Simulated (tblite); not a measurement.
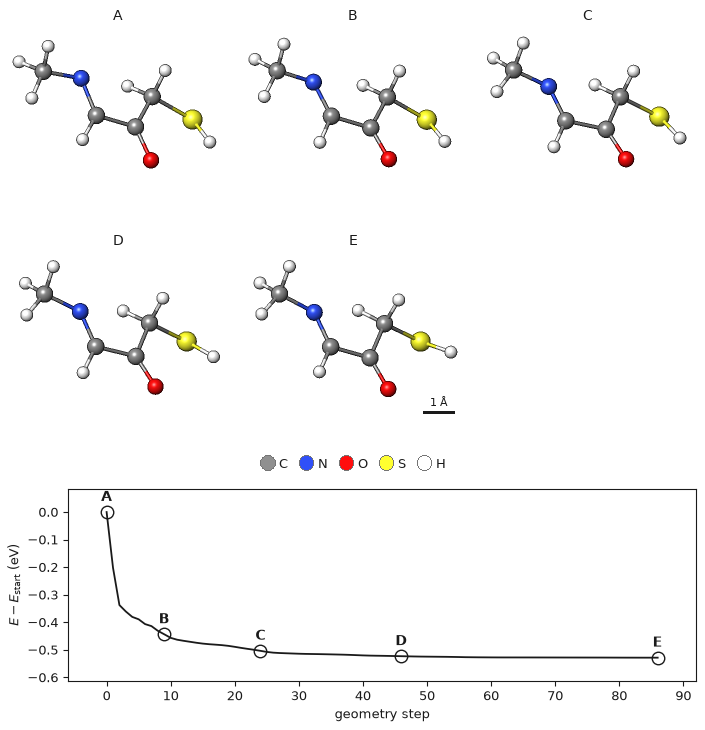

Frames of a relaxation of C4H7NOS (charge +1, multiplicity 2), marked on the history of the run. Style: ball-and-stick. Shown at a tilt.

All numbers below come from GFN2-xTB geometry optimisation, gas phase in tblite. 

### Describe the path.

Over 86 geometry steps the energy falls by 0.528 eV. An H atom moves most after the best rigid fit: 0.56 Å. Largest moves by element: H 0.56 Å, N 0.31 Å, S 0.26 Å, C 0.23 Å, O 0.16 Å. Near-neighbour distances that change, for instance: C–N 1.306 → 1.243 Å, C–N 1.452 → 1.393 Å, C–O 1.240 → 1.188 Å, C–C 1.500 → 1.535 Å. Bond angles that change, for instance: C–N–C 113.9° → 133.6°, C–C–O 115.7° → 123.2°, C–C–C 117.1° → 112.7°. Among other motions, groups turn about C–S by about 25°. Cost: 0.52 s on 1 thread of Arm Neoverse V1, with other jobs on the host. From step 0 to 9: the N atom moves most (0.17 Å), energy −0.444 eV. From step 9 to 24: an H atom moves most (0.19 Å), energy −0.060 eV. From step 24 to 46: an H atom moves most (0.25 Å), energy −0.019 eV. From step 46 to 86: an H atom moves most (0.18 Å), energy −0.005 eV.
